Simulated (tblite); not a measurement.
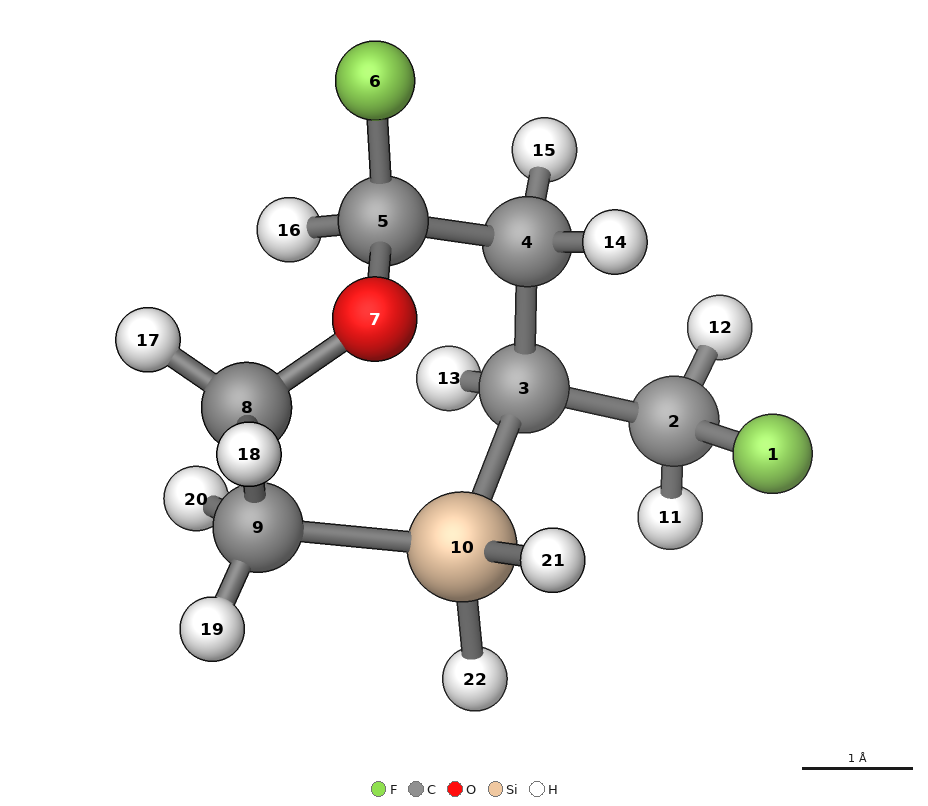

Numbered structure. Computed geometry: GFN2-xTB optimisation. A GFN2-xTB frequency run at this geometry shows a minimum.

What are the angles C2–C3–H13, C3–C2–H11, C3–Si10–H21, C4–C3–H13, C4–C5–F6, C4–C5–O7, C4–C5–H16, C5–C4–H14, O7–C8–H18, C8–C9–H20, C9–C8–H18, Si10–C9–H20?

| angle | degrees |
| --- | --- |
| C2–C3–H13 | 106.4 |
| C3–C2–H11 | 111.2 |
| C3–Si10–H21 | 112.0 |
| C4–C3–H13 | 108.5 |
| C4–C5–F6 | 110.1 |
| C4–C5–O7 | 109.6 |
| C4–C5–H16 | 111.2 |
| C5–C4–H14 | 107.8 |
| O7–C8–H18 | 104.3 |
| C8–C9–H20 | 111.0 |
| C9–C8–H18 | 110.7 |
| Si10–C9–H20 | 110.8 |

Timing: the GFN2-xTB harmonic vibrations run behind this (22 atoms in its input) needed 3.5 s (wall time) on one thread of Intel Xeon at 2.5 GHz, with a peak memory of 0.18 GiB. The host was shared, so the time is rough.
